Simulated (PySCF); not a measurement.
```csv
atom,x (Å),y (Å),z (Å)
F,2.2411,-0.8015,1.1696
C,2.1919,0.3626,0.4993
F,3.1569,0.3022,-0.4384
F,2.5768,1.3178,1.3674
Si,0.4452,0.7425,-0.2744
C,-0.4266,-0.7162,-1.1405
C,-1.6774,-0.4420,-0.2918
Cl,-2.5002,-1.9163,0.2711
C,-1.0628,0.3954,0.8398
H,0.5853,2.0288,-0.9504
H,-0.6010,-0.6916,-2.2118
H,0.0051,-1.6859,-0.8937
H,-2.4186,0.1285,-0.8504
H,-1.6907,1.2126,1.1805
H,-0.8293,-0.2289,1.7017
```

Geometry: GFN2-xTB.

Level of theory: PBE0/pcSseg-1, SCF density, gas phase, non-relativistic (PySCF 2.14.0).

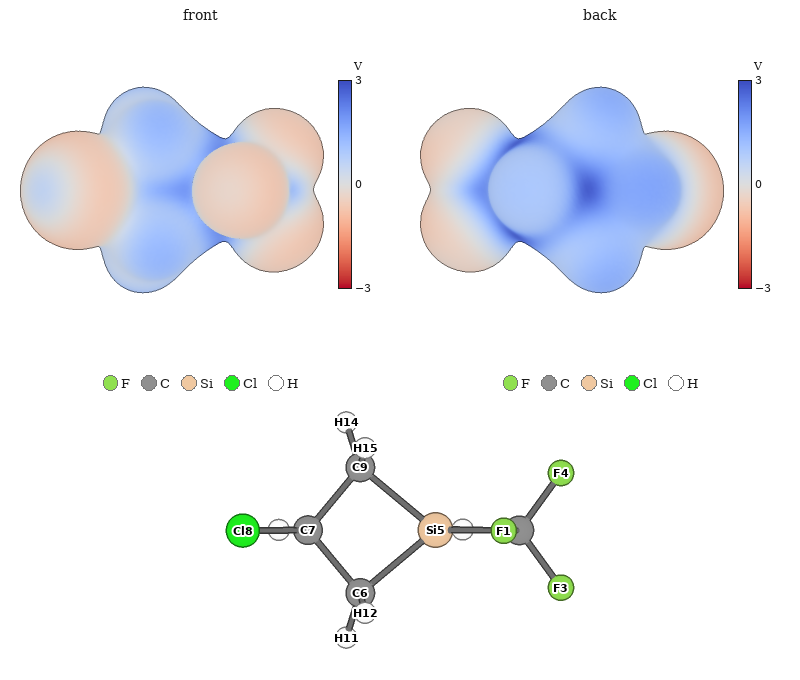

C4H6ClF3Si. The molecular electrostatic potential painted on the density surface at 0.004 e/bohr³, seen from the front and from behind; red is negative and blue positive. The bare structure is drawn below in the same view.

Describe the electrostatic potential map.

Answer. The most negative region (about −0.6 V, or −14 kcal/mol for a unit charge) lies over F1, F3, F4 and Cl8, the most positive (about +2.6 V, or +60 kcal/mol for a unit charge) over Si5. Cl8 shows a σ-hole: about +0.5 V, or +12 kcal/mol for a unit charge at the tip opposite its bond, against about −0.5 V, or −12 kcal/mol for a unit charge on its flanks.

What dipole moment does the calculation give?

Answer. Its dipole moment is 2.53 D.

The PBE0/pcSseg-1 NMR shielding run behind this (15 atoms in its input) took 73 s (wall time) on one thread of Arm Neoverse N1, with a peak memory of 0.86 GiB. The host was shared, so the time is rough.
